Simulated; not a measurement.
# TiNbB4: what a guessed cell relaxes into

Aim: relax a trial structure of TiNbB4 and see where it ends.

Program: an electronic-structure code. Level of theory: DFT PBE, scalar-relativistic, plane waves, PAW. These are calculated values, not measurements.

## (1) The system as given

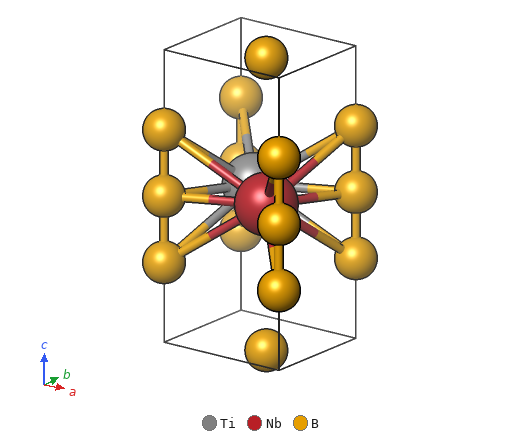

The starting structure, seen slightly off an axis (titanium grey, niobium red, boron amber). Atoms on the faces are drawn again on the opposite ones.

Structure file:

```
CELL_PARAMETERS angstrom
3.82635 0.00000 0.00000
-1.91318 3.31372 0.00000
0.00000 0.00000 5.89325
ATOMIC_POSITIONS crystal
Ti 0.33333 0.66667 0.50000
Nb 0.66667 0.33333 0.50000
B 0.00000 0.00000 0.50000
B 0.00000 0.00000 0.72651
B 0.00000 0.00000 0.27349
B 0.66667 0.33333 0.00000
```

The cell is invented: random cell by space group and Wyckoff sites (P-6m2, No. 187). Lengths come from tabulated atomic sizes and are only a guess.

## (2) A first look at the guess

File input.yaml:

```yaml
crystal:
  lattice:
    - [3.82635184, 0.0, 0.0]
    - [-1.91317592, 3.3137179, 0.0]
    - [0.0, 0.0, 5.89324846]
  atoms:
    - { symbol: Ti, position: [0.33333333, 0.66666667, 0.5] }
    - { symbol: Nb, position: [0.66666667, 0.33333333, 0.5] }
    - { symbol: B, position: [0.0, 0.0, 0.5] }
    - { symbol: B, position: [0.0, 0.0, 0.7265102] }
    - { symbol: B, position: [0.0, 0.0, 0.2734898] }
    - { symbol: B, position: [0.66666667, 0.33333333, 0.0] }
basis:
  ecutwfc: 420
kpoints:
  mp_grid: { grid: [6, 6, 4] }
hamiltonian:
  xc: pbe
scf:
  occupations: { method: gaussian, width: 0.1 }
  lower_state_search: "off"
output:
  forces: true
  stress: true
  eigenvalues: true
```

Run with:

```bash
$ dft run input.yaml --threads 1 --pin off --max-ram 2560MiB --backend cpu --events-out ev --progress --plain --runs-dir out
```

Output (excerpt; [...] marks lines left out):

```text
Warning: RAYON_NUM_THREADS=1 ignored (pool sized by the plan → 1); use --threads N
[...]
Pseudopotentials: kind: paw
Pseudopotential: Ti, paw, valence charge 12, recommended cutoff 420 eV (normal), Ti.paw
Pseudopotential: Nb, paw, valence charge 13, recommended cutoff 420 eV (normal), Nb.paw
Pseudopotential: B, paw, valence charge 3, recommended cutoff 420 eV (normal), B.paw
Functional definition: PBE
[...]
Crystal: 6 atoms, lattice volume = 74.723 Å³
Basis set: ecut = 420 eV, 1459 PW (Γ), exchange–correlation on 54×54×80 points (8 copies of the dense FFT grid, shifted against one another)
Bands: 25, of which v1, the nominal top of the filled ones, is band 19 counted from 1 (18 counted from 0)
Symmetry: 12 space group operations
Space group: P-6m2 (ITA 187), of the structure as read, at distance tolerance 4.2e-5 Å
k-points: 21 of 144 (time reversal used)
[...]
SCF iter   1: F=—  HF=-7662.277852 eV  |F-HF|=—  |Δ(HF+E_count)|=         —  Δρ=1.56e-2  dr2=2.41e-1  ethr=1.77e-3  ⟨swp⟩=5.6  Hψ=2388  notcnv=0
[...]
SCF iter   7: F=-7662.234729 eV  HF=-7662.234729 eV  |F-HF|=8.62e-9  |Δ(HF+E_count)|=   4.48e-8  Δρ=4.04e-6  dr2=1.55e-8  ethr=2.70e-10  ⟨swp⟩=9.5  Hψ=2341  notcnv=0
[...]
SCF converged after 7 iterations
Free energy (F): -7662.234729 eV
[...]
E sigma→0 (E₀):  -7662.224185 eV
Entropy (-TS):   -0.021087 eV (-3.514 meV/atom)
Fermi energy:    10.435562 eV
[...]
--- Forces (eV/Å), atoms counted from 1 ---
  atom   1  Ti     0.00000000     0.00000000     0.00000000
  atom   2  Nb     0.00000000    -0.00000000     0.00000000
  atom   3  B      0.00000000     0.00000000     0.00000000
  atom   4  B     -0.00000000    -0.00000000    11.30039881
  atom   5  B      0.00000000    -0.00000000   -11.30039881
  atom   6  B      0.00000000    -0.00000000     0.00000000
[...]
--- Stress (GPa, compression-positive) ---
       39.476297       0.000000       0.000000
        0.000000      39.476297       0.000000
        0.000000       0.000000      35.267106
  P = ⅓ Tr σ = 38.0732 GPa (380.732 kbar)
--- Band table (eV; the first three rows and the last of 21) ---
  k-point 0: bands = ["-46.4492", "-44.2406", "-23.5993", "-23.5993", "-22.5235", "-20.3609", "-20.2906", "-20.2906", "-1.7991", "2.0792", "3.0728", "4.6820", "4.6820", "8.4796", "8.7930", "8.7930", "9.8232", "9.8791", "9.8791", "11.4888", "11.4888", "12.1607", "12.3737", "12.3737", "13.9364"]
[...]
```

It took 3.5 s on 1 thread of Arm Neoverse V2, shared host; peak memory 0.32 GiB.

Read-out: pressure 38.1 GPa, largest force 11.30 eV/Å, gap on this mesh none (metal). A guess like this is first relaxed loosely on the coarse mesh.

## (3) A loose first relaxation

Edit input.yaml of step 2 so:

```diff
@@ -25 +25,6 @@
   eigenvalues: true
+relax:
+  adjacent_minimum: "off"
+  f_tol: 0.04
+  max_steps: 70
+  cell: { stress_tol: 0.4 }
```

Run with:

```bash
$ dft run input.yaml --threads 1 --pin off --max-ram 2560MiB --backend cpu --events-out ev --progress --plain --runs-dir out
```

Output:

```text
Warning: RAYON_NUM_THREADS=1 ignored (pool sized by the plan → 1); use --threads N
Engine: dft, aarch64-unknown-linux-gnu
[... 5 set-up lines as earlier in the session ...]
  parameter kappa = 0.804
  parameter beta = 0.06672455060314922
  exchange = pbe_x(kappa = kappa, mu = beta*pi^2/3)
  correlation = pbe_c(beta = beta)
Crystal: 6 atoms, lattice volume = 74.723 Å³
Basis set: ecut = 420 eV, 1459 PW (Γ), exchange–correlation on 54×54×80 points (8 copies of the dense FFT grid, shifted against one another)
Bands: 25, of which v1, the nominal top of the filled ones, is band 19 counted from 1 (18 counted from 0)
[... 2 set-up lines as earlier in the session ...]
k-points: 21 of 144 (time reversal used)
Non-local potential: Ti, projectors of the file, l = 0: 3, l = 1: 2, l = 2: 3, l = 3: 1
Non-local potential: Nb, projectors of the file, l = 0: 3, l = 1: 2, l = 2: 2, l = 3: 1
Non-local potential: B, projectors of the file, l = 0: 2, l = 1: 2, l = 2: 1
PAW form: soft (Blöchl's): semilocal exchange-correlation on the pseudo side does not see the compensation charge
PAW one-centre angular grid: Ti, 590 points (default); XC on 64 Gauss nodes
PAW one-centre angular grid: Nb, 590 points (default); XC on 64 Gauss nodes
PAW one-centre angular grid: B, 110 points (default); XC on 64 Gauss nodes
Initial density: superposition of atomic densities (neutral atoms: chi_scale 0, normalization atom), corrected by the library's trained network
Initial wavefunctions: pseudopotential atomic-orbital guess
Functional: x = pbe(κ = 0.804, μ = 0.2195149727645171), c = pbe(β = 0.06672455060314922)
SCF iter   1: F=—  HF=-7662.277852 eV  |F-HF|=—  |Δ(HF+E_count)|=         —  Δρ=1.56e-2  dr2=2.41e-1  ethr=1.77e-3  ⟨swp⟩=5.6  Hψ=2388  notcnv=0
preconditioner: auto → LDOS  [metal: Δε(μ)=0.066 eV  Ē_g=6.388 eV  σ=0.100 eV  W_gap=0.36  n_scr=22 (ndim 8)  ℏωp=19.7 eV  f_vac=0.013  D(μ)=4.24/eV (n_scr^D=36)  β→1.0]
SCF iter   2: F=—  HF=-7662.237659 eV  |F-HF|=—  |Δ(HF+E_count)|=   4.02e-2  Δρ=4.71e-3  dr2=1.27e-2  ethr=6.50e-4  ⟨swp⟩=2.2  Hψ=980  notcnv=0  defer=25
SCF iter   3: F=—  HF=-7662.234844 eV  |F-HF|=—  |Δ(HF+E_count)|=   2.82e-3  Δρ=1.37e-3  dr2=1.77e-3  ethr=3.44e-5  ⟨swp⟩=2.0  Hψ=718  notcnv=0  defer=25
SCF iter   4: F=—  HF=-7662.234670 eV  |F-HF|=—  |Δ(HF+E_count)|=   1.74e-4  Δρ=4.08e-4  dr2=1.10e-4  ethr=4.77e-6  ⟨swp⟩=2.0  Hψ=608  notcnv=0  defer=25
SCF iter   5: F=—  HF=-7662.234666 eV  |F-HF|=—  |Δ(HF+E_count)|=   3.88e-6  Δρ=1.52e-4  dr2=2.50e-5  ethr=2.98e-7  ⟨swp⟩=2.5  Hψ=806  notcnv=0  defer=25
SCF iter   6: F=—  HF=-7662.234729 eV  |F-HF|=—  |Δ(HF+E_count)|=   6.27e-5  Δρ=2.35e-5  dr2=6.59e-7  ethr=6.76e-8  ⟨swp⟩=2.1  Hψ=631  notcnv=0  defer=25
SCF iter   7: F=-7662.234729 eV  HF=-7662.234729 eV  |F-HF|=8.62e-9  |Δ(HF+E_count)|=   4.49e-8  Δρ=4.04e-6  dr2=1.55e-8  ethr=2.70e-10  ⟨swp⟩=9.5  Hψ=2341  notcnv=0
SCF 1 converged in 7 iterations: F = -7662.234729 eV  dr2 = 1.55e-8
relax step   1: F+E_penalty+E_count = -7662.23472895 eV  Δ(F+E_penalty+E_count) = +0.000e0 eV  max|allowed force component| = 1.130e1 eV/Å  Δτ_max = 0.0000 Å  P = +38.073 GPa  Ω = 74.723 Å³  (7 SCF iters, dr2 threshold 1.00e-7 eV, accepted)
Crystal: 6 atoms, lattice volume = 76.702 Å³
Basis set: ecut = 420 eV, 1519 PW (Γ), exchange–correlation on 54×54×80 points (8 copies of the dense FFT grid, shifted against one another)
Initial density: handed on by an earlier stage of this run
Initial wavefunctions: those handed on with the density
SCF iter   1: F=—  HF=-7666.292759 eV  |F-HF|=—  |Δ(HF+E_count)|=         —  Δρ=3.71e-2  dr2=1.78e0  ethr=3.10e-3  ⟨swp⟩=8.0  Hψ=2769  notcnv=0
preconditioner: auto → Kerker (q_TF=auto, 2.416 Å⁻¹)  [metal: Δε(μ)=0.022 eV  Ē_g=5.949 eV  σ=0.100 eV  W_gap=0.12  n_scr=22 (ndim 8)  ℏωp=19.4 eV  f_vac=0.007  D(μ)=3.53/eV (n_scr^D=22)]
SCF iter   2: F=—  HF=-7665.991011 eV  |F-HF|=—  |Δ(HF+E_count)|=   3.02e-1  Δρ=1.96e-2  dr2=5.38e-1  ethr=3.10e-3  ⟨swp⟩=2.0  Hψ=748  notcnv=0
SCF iter   3: F=—  HF=-7665.862714 eV  |F-HF|=—  |Δ(HF+E_count)|=   1.28e-1  Δρ=2.25e-3  dr2=6.55e-3  ethr=1.45e-3  ⟨swp⟩=2.0  Hψ=828  notcnv=0  defer=25
SCF iter   4: F=—  HF=-7665.861335 eV  |F-HF|=—  |Δ(HF+E_count)|=   1.38e-3  Δρ=5.20e-4  dr2=2.46e-4  ethr=1.77e-5  ⟨swp⟩=2.4  Hψ=886  notcnv=0  defer=25
SCF iter   5: F=—  HF=-7665.861316 eV  |F-HF|=—  |Δ(HF+E_count)|=   1.88e-5  Δρ=1.14e-4  dr2=2.20e-5  ethr=6.66e-7  ⟨swp⟩=2.3  Hψ=735  notcnv=0  defer=25
SCF iter   6: F=—  HF=-7665.861315 eV  |F-HF|=—  |Δ(HF+E_count)|=   1.24e-6  Δρ=4.18e-5  dr2=3.59e-6  ethr=5.94e-8  ⟨swp⟩=2.0  Hψ=731  notcnv=0  defer=25
SCF iter   7: F=-7665.861316 eV  HF=-7665.861316 eV  |F-HF|=2.88e-7  |Δ(HF+E_count)|=   1.03e-6  Δρ=1.63e-5  dr2=5.04e-7  ethr=1.62e-9  ⟨swp⟩=9.3  Hψ=2357  notcnv=0
SCF 2 converged in 7 iterations: F = -7665.861316 eV  dr2 = 5.04e-7
relax step   2: F+E_penalty+E_count = -7665.86131617 eV  Δ(F+E_penalty+E_count) = -3.627e0 eV  max|allowed force component| = 5.909e0 eV/Å  Δτ_max = 0.1836 Å  P = +12.604 GPa  Ω = 76.702 Å³  energy of the carried Pulay correction = -1.674e-3 eV  (7 SCF iters, dr2 threshold 6.00e-7 eV, accepted)
Crystal: 6 atoms, lattice volume = 75.420 Å³
Basis set: ecut = 420 eV, 1457 PW (Γ), exchange–correlation on 54×54×80 points (8 copies of the dense FFT grid, shifted against one another)
iter 1 solved again at ethr=1.07e-3 eV; its pass at ethr=3.10e-3 eV (dr2=3.95e-1 eV) is discarded
SCF iter   1: F=—  HF=-7667.968406 eV  |F-HF|=—  |Δ(HF+E_count)|=         —  Δρ=1.92e-2  dr2=4.01e-1  ethr=1.07e-3  ⟨swp⟩=1.0  Hψ=3384  notcnv=0
preconditioner: auto → Kerker (q_TF=auto, 2.423 Å⁻¹)  [metal: Δε(μ)=0.028 eV  Ē_g=6.151 eV  σ=0.100 eV  W_gap=0.15  n_scr=22 (ndim 8)  ℏωp=19.6 eV  f_vac=0.005  D(μ)=4.07/eV (n_scr^D=40)]
SCF iter   2: F=—  HF=-7667.897332 eV  |F-HF|=—  |Δ(HF+E_count)|=   7.11e-2  Δρ=1.02e-2  dr2=1.14e-1  ethr=1.07e-3  ⟨swp⟩=2.0  Hψ=658  notcnv=0
SCF iter   3: F=—  HF=-7667.870073 eV  |F-HF|=—  |Δ(HF+E_count)|=   2.73e-2  Δρ=1.09e-3  dr2=1.14e-3  ethr=3.09e-4  ⟨swp⟩=2.0  Hψ=823  notcnv=0
SCF iter   4: F=—  HF=-7667.870058 eV  |F-HF|=—  |Δ(HF+E_count)|=   1.56e-5  Δρ=3.02e-4  dr2=1.29e-4  ethr=3.07e-6  ⟨swp⟩=2.5  Hψ=897  notcnv=0  defer=1
SCF iter   5: F=—  HF=-7667.870134 eV  |F-HF|=—  |Δ(HF+E_count)|=   7.61e-5  Δρ=1.17e-4  dr2=2.66e-5  ethr=3.48e-7  ⟨swp⟩=2.3  Hψ=685  notcnv=0  defer=1
SCF iter   6: F=—  HF=-7667.870147 eV  |F-HF|=—  |Δ(HF+E_count)|=   1.31e-5  Δρ=4.21e-5  dr2=2.33e-6  ethr=7.18e-8  ⟨swp⟩=2.0  Hψ=673  notcnv=0  defer=1
SCF iter   7: F=-7667.870149 eV  HF=-7667.870149 eV  |F-HF|=2.81e-8  |Δ(HF+E_count)|=   1.64e-6  Δρ=8.77e-6  dr2=6.96e-8  ethr=1.62e-9  ⟨swp⟩=7.6  Hψ=2414  notcnv=0
SCF 3 converged in 7 iterations: F = -7667.870149 eV  dr2 = 6.96e-8
relax step   3: F+E_penalty+E_count = -7667.87014858 eV  Δ(F+E_penalty+E_count) = -2.009e0 eV  max|allowed force component| = 5.007e0 eV/Å  Δτ_max = 0.1498 Å  P = +4.203 GPa  Ω = 75.420 Å³  energy of the carried Pulay correction = -5.946e-4 eV  (7 SCF iters, dr2 threshold 6.00e-7 eV, accepted)
[... from here on, the SCF cycles and remarks between the steps are left out ...]
relax step   4: F+E_penalty+E_count = -7669.79783368 eV  Δ(F+E_penalty+E_count) = -1.928e0 eV  max|allowed force component| = 4.029e0 eV/Å  Δτ_max = 0.1532 Å  P = +0.825 GPa  Ω = 73.495 Å³  energy of the carried Pulay correction = +1.061e-3 eV  (7 SCF iters, dr2 threshold 6.00e-7 eV, accepted)
relax step   5: F+E_penalty+E_count = -7670.77534739 eV  Δ(F+E_penalty+E_count) = -9.775e-1 eV  max|allowed force component| = 1.250e0 eV/Å  Δτ_max = 0.1509 Å  P = +5.313 GPa  Ω = 71.217 Å³  energy of the carried Pulay correction = +3.077e-3 eV  (7 SCF iters, dr2 threshold 6.00e-7 eV, accepted)
relax step   6: F+E_penalty+E_count = -7670.85324481 eV  Δ(F+E_penalty+E_count) = -7.790e-2 eV  max|allowed force component| = 8.041e-1 eV/Å  Δτ_max = 0.0380 Å  P = +4.613 GPa  Ω = 72.333 Å³  energy of the carried Pulay correction = +2.082e-3 eV  (6 SCF iters, dr2 threshold 6.00e-7 eV, accepted)
relax step   7: F+E_penalty+E_count = -7670.89420632 eV  Δ(F+E_penalty+E_count) = -4.096e-2 eV  max|allowed force component| = 1.900e-2 eV/Å  Δτ_max = 0.0121 Å  P = -0.342 GPa  Ω = 74.934 Å³  energy of the carried Pulay correction = -1.803e-4 eV  (6 SCF iters, dr2 threshold 6.00e-7 eV, accepted)
relax step   8: F+E_penalty+E_count = -7670.89472028 eV  Δ(F+E_penalty+E_count) = -5.140e-4 eV  max|allowed force component| = 4.572e-3 eV/Å  Δτ_max = 0.0004 Å  P = +0.024 GPa  Ω = 74.814 Å³  energy of the carried Pulay correction = -7.757e-5 eV  (6 SCF iters, dr2 threshold 6.00e-7 eV, accepted)
relax step   9: F+E_penalty+E_count = -7670.91730593 eV  Δ(F+E_penalty+E_count) = -2.259e-2 eV  max|allowed force component| = 4.717e-3 eV/Å  Δτ_max = 0.0000 Å  P = +0.356 GPa  Ω = 74.814 Å³  stress off target by 5.58e-1 GPa  SCF on the basis re-selected at this cell (its energy is not comparable with the rows above)  (6 SCF iters)
relax step  10: F+E_penalty+E_count = -7670.91763666 eV  Δ(F+E_penalty+E_count) = -3.307e-4 eV  max|allowed force component| = 2.845e-3 eV/Å  Δτ_max = 0.0003 Å  P = +0.001 GPa  Ω = 75.100 Å³  energy of the carried Pulay correction = -2.071e-4 eV  (6 SCF iters, dr2 threshold 6.00e-7 eV, accepted)
iter 1 solved again at ethr=7.06e-9 eV; its pass at ethr=3.10e-3 eV (dr2=2.61e-6 eV) is discarded
SCF iter   1: F=—  HF=-7670.917801 eV  |F-HF|=—  |Δ(HF+E_count)|=         —  Δρ=3.68e-5  dr2=3.06e-8  ethr=7.06e-9  ⟨swp⟩=4.0  Hψ=4035  notcnv=0
preconditioner: auto → Kerker (q_TF=auto, 2.425 Å⁻¹)  [metal: Δε(μ)=0.082 eV  Ē_g=6.021 eV  σ=0.100 eV  W_gap=0.42  n_scr=20 (ndim 8)  ℏωp=19.6 eV  f_vac=0.001  D(μ)=3.14/eV (n_scr^D=22)]
SCF iter   2: F=—  HF=-7670.917854 eV  |F-HF|=—  |Δ(HF+E_count)|=   5.32e-5  Δρ=1.87e-5  dr2=8.55e-9  ethr=8.28e-11  ⟨swp⟩=2.0  Hψ=844  notcnv=0
iter 3 did not close the SCF: its close was put off for the readings that it lacked (scf_convergence_deferred on its scf_iter line)
SCF iter   3: F=-7670.917857 eV  HF=-7670.917857 eV  |F-HF|=8.42e-10  |Δ(HF+E_count)|=   2.03e-6  Δρ=8.03e-7  dr2=5.81e-10  ethr=2.31e-11  ⟨swp⟩=2.0  Hψ=720  notcnv=0
iter 4 did not close the SCF: its close was put off for the readings that it lacked (scf_convergence_deferred on its scf_iter line)
SCF iter   4: F=-7670.917857 eV  HF=-7670.917857 eV  |F-HF|=2.76e-10  |Δ(HF+E_count)|=  6.69e-10  Δρ=4.16e-7  dr2=2.29e-10  ethr=1.57e-12  ⟨swp⟩=1.8  Hψ=595  notcnv=0
iter 5 did not close the SCF: its close was put off for the readings that it lacked (scf_convergence_deferred on its scf_iter line)
SCF iter   5: F=-7670.917857 eV  HF=-7670.917857 eV  |F-HF|=2.73e-12  |Δ(HF+E_count)|=  3.09e-10  Δρ=1.29e-7  dr2=2.09e-11  ethr=1.00e-12  ⟨swp⟩=2.0  Hψ=681  notcnv=0
SCF iter   6: F=-7670.917857 eV  HF=-7670.917857 eV  |F-HF|=0.00e0  |Δ(HF+E_count)|=  1.27e-11  Δρ=3.75e-8  dr2=1.44e-12  ethr=1.00e-12  ⟨swp⟩=2.7  Hψ=1450  notcnv=0
SCF 11 converged in 6 iterations: F = -7670.917857 eV  dr2 = 1.44e-12
relax step  11: F+E_penalty+E_count = -7670.91785651 eV  Δ(F+E_penalty+E_count) = -2.199e-4 eV  max|allowed force component| = 2.812e-3 eV/Å  Δτ_max = 0.0000 Å  P = +0.000 GPa  Ω = 75.100 Å³  stress off target by 1.40e-2 GPa  SCF on the basis re-selected at this cell (its energy is not comparable with the rows above)  (6 SCF iters)
basis re-selected at this cell: Δ(F+E_penalty+E_count) = -2.199e-4 eV, ΔP = -0.001 GPa vs the last step (what re-selecting the basis moved, of the pressure what is left beyond the Pulay correction that the steps carried, after the strain that the cell walked since its last selection, with what the two solves' SCF thresholds leave and, on support functions, any second-order correction that the steps lacked; it is no measure of the basis error at this ecutwfc). This SCF's stress stands 1.40e-2 GPa from its target on what of the cell is left free (relax.cell.stress_tol is 4.00e-1 GPa) and its largest allowed force component is 2.81e-3 eV/Å (relax.f_tol is 4.00e-2 eV/Å): within both
SCF converged after 6 iterations
Free energy (F): -7670.917857 eV
Harris-Foulkes:  -7670.917857 eV  (|F-HF|=0.00e0)
Internal energy: -7670.902169 eV  (E = F + TS)
E sigma→0 (E₀):  -7670.910013 eV
Entropy (-TS):   -0.015688 eV (-2.615 meV/atom)
Fermi energy:    10.613322 eV
--- Per-component energies (eV) ---
  E_band       = -298.525066
  E_kinetic    = 851.169529
  E_local      = -2452.258111  (includes V_loc(G=0)·N_el)
  E_nonlocal   = 183.244568
  E_hartree    = 946.651811
  E_xc         = -397.142617
  E_vxc        = -481.694716  (∫ρ·V_xc dr)
  E_paw        = -4437.495562  (= ΣΔE_a)
  E_vpaw       = -292.290115  (= ΣTr[D̂ρ^β])
  E_aug_tail   = 0.000123  (compensation charges beyond the density's cutoff)
  E_ewald      = -2365.071910
  E_smearing   = -0.015688  (= −TS)
  E_closure    = -0.000000  (closes the sum)
  Σ components = -7670.917857   (vs F -7670.917857, Δ=0.00e0)
--- Forces (eV/Å), atoms counted from 1 ---
  atom   1  Ti     0.00000000     0.00000000     0.00000000
  atom   2  Nb    -0.00000000    -0.00000000     0.00000000
  atom   3  B      0.00000000     0.00000000     0.00000000
  atom   4  B     -0.00000000    -0.00000000     0.00281160
  atom   5  B     -0.00000000    -0.00000000    -0.00281160
  atom   6  B      0.00000000     0.00000000     0.00000000
  max |Σ_I F_I| component: 1.94e-16 eV/Å
--- Stress (GPa, compression-positive) ---
       -0.006580       0.000000       0.000000
        0.000000      -0.006580       0.000000
        0.000000       0.000000       0.013967
  P = ⅓ Tr σ = 0.0003 GPa (0.003 kbar)
--- Band table (eV; the first three rows and the last of 21) ---
  k-point 0: bands = ["-46.1683", "-43.6372", "-22.6331", "-22.5858", "-22.5858", "-19.7916", "-19.7916", "-19.7360", "-0.7399", "3.0898", "3.9297", "6.1717", "6.1717", "6.9994", "10.0539", "10.0539", "10.4772", "10.4772", "11.3932", "11.5262", "11.5262", "11.6412", "11.6412", "11.6492", "12.5596"]
  k-point 1: bands = ["-46.1683", "-43.6373", "-22.6338", "-22.5858", "-22.5858", "-19.7913", "-19.7913", "-19.7372", "-0.4168", "1.8941", "5.1682", "6.4131", "6.4131", "7.3150", "8.9379", "8.9379", "9.7623", "10.1798", "10.1798", "11.3447", "11.3447", "11.7197", "12.9210", "13.2197", "13.2197"]
  k-point 2: bands = ["-46.1683", "-43.6373", "-22.6345", "-22.5857", "-22.5857", "-19.7910", "-19.7910", "-19.7384", "0.2907", "0.7785", "6.3440", "6.7954", "6.7954", "7.7657", "8.0551", "8.1496", "8.1496", "9.7556", "9.7556", "11.4128", "11.4128", "11.7005", "13.2605", "14.2164", "14.2164"]
  k-point 20: bands = ["-46.1473", "-43.6673", "-22.6842", "-22.6223", "-22.4274", "-19.9614", "-19.7512", "-19.6754", "0.9735", "1.4794", "4.5760", "6.2499", "6.3569", "6.7231", "7.4997", "8.6330", "9.6983", "9.9829", "10.2256", "10.4747", "11.0139", "11.8452", "13.2694", "13.4378", "13.4769"]
--- Relaxed structure (9 steps of the walk, 9 accepted, 2 SCFs on fresh bases) ---
  F+E_penalty+E_count = -7670.91785651 eV   max|allowed force component| = 2.812e-3 eV/Å   (the final SCF, on the basis selected at the relaxed cell)
  cell:  # Å, volume = 75.0995 Å³
    - [4.289287084920001, 0.0, 0.0]
    - [-2.1446435424600003, 3.7146315796652205, 0.0]
    - [0.0, 0.0, 4.713423242340581]
  atoms:
    - { symbol: Ti, position: [0.33333333333333337, 0.6666666666666666, 0.49999999999999994] }
    - { symbol: Nb, position: [0.6666666666666665, 0.33333333333333337, 0.49999999999999994] }
    - { symbol: B, position: [-6.167905738316462e-18, -4.317533985802249e-17, 0.49999999999999994] }
    - { symbol: B, position: [-6.167905738316462e-18, -4.317533985802249e-17, 0.8302692196564508] }
    - { symbol: B, position: [-6.167905738316462e-18, -4.317533985802249e-17, 0.1697307803435491] }
    - { symbol: B, position: [0.6666666666666665, 0.33333333333333337, 0.0] }
```

Wall time 42 s (1 thread of Arm Neoverse V2, shared host); peak memory 0.34 GiB.

Step by step:

```
step  energy from step 1 (eV/cell)  largest force component (eV/Å)  pressure (GPa)  volume (Å³)
   1                        0.0000                         11.3004           38.07        74.72
   2                       -3.6266                          5.9092           12.60        76.70
   3                       -5.6354                          5.0070            4.20        75.42
   4                       -7.5631                          4.0294            0.82        73.50
   5                       -8.5406                          1.2496            5.31        71.22
   6                       -8.6185                          0.8041            4.61        72.33
   7                       -8.6595                          0.0190           -0.34        74.93
   8                       -8.6600                          0.0046            0.02        74.81
   9                       -8.6826                          0.0047            0.36        74.81
  10                       -8.6829                          0.0028            0.00        75.10
  11                       -8.6831                          0.0028            0.00        75.10
```

Step 1 is the start. Steps 9, 11 each repeat the geometry before them on a plane-wave basis chosen anew, so the energy can jump there without any move.

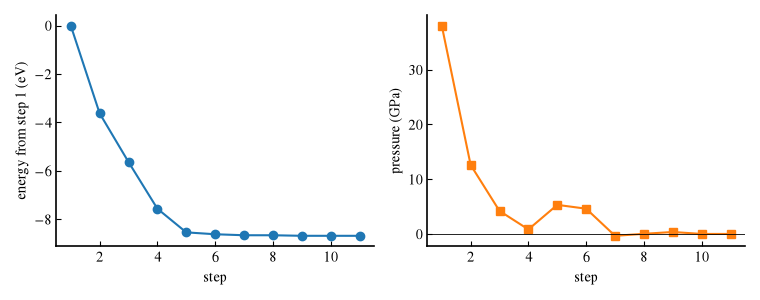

Energy and pressure along the relaxation.

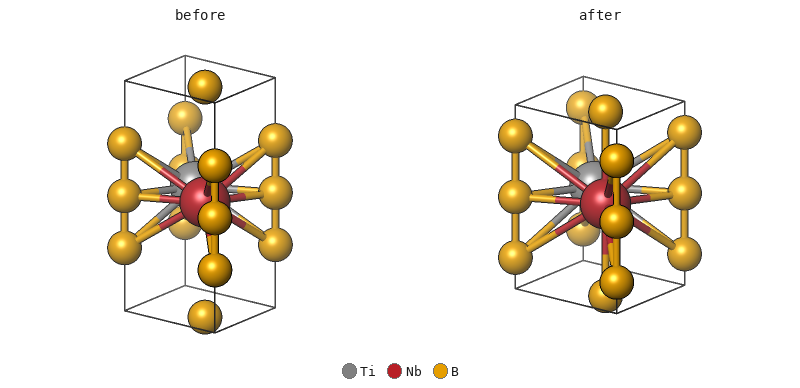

The structure before (left) and after (right) the relaxation, drawn at the same scale.

|  | before | after | change |
| --- | --- | --- | --- |
| a (Å) | 3.826 | 4.289 | +12.1 % |
| b (Å) | 3.826 | 4.289 | +12.1 % |
| c (Å) | 5.893 | 4.713 | -20.0 % |
| volume (Å³/atom) | 12.45 | 12.52 | +0.5 % |
| shortest distance (Å) | 1.335 | 1.557 | +16.6 % |
| space group (0.01 Å) | P-6m2 | P-6m2 | same |

Forces and stress were held to the start's 12 operations: a distortion of lower symmetry was not tested.

(Continued in part 2 of 2.)
